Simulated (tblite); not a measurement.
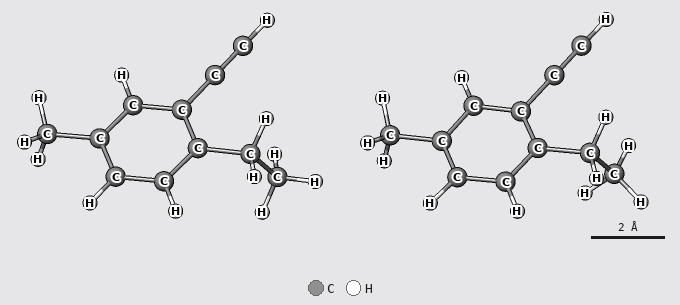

Two geometries of C11H12, drawn at one scale. One is the start of a relaxation, the other its converged end. The picture is a ball-and-stick view, seen from a free direction.

Level of theory: tblite 0.8.0, GFN2-xTB geometry optimisation, gas phase. 

Q: Which one is relaxed?

A: The left one is the relaxed one. After 85 geometry steps the energy has fallen by 0.506 eV. An H atom moves most after the best rigid fit: 0.78 Å. Largest moves by element: H 0.78 Å, C 0.12 Å. Near-neighbour distances that change, for instance: C–H 1.134 → 1.091 Å, C–C 1.459 → 1.417 Å, C–C 1.365 → 1.394 Å, C–H 1.078 → 1.049 Å. Among the angles between lasting bonds that change: H–C–H 114.0° → 107.8°, C–C–C 115.6° → 121.0°, C–C–H 105.2° → 110.4°. Groups turn about C–C by about 35°. Cost: 1.5 s on 2 threads of Intel(R) Xeon(R) Platinum 8259CL CPU @ 2.50GHz, on a shared host.
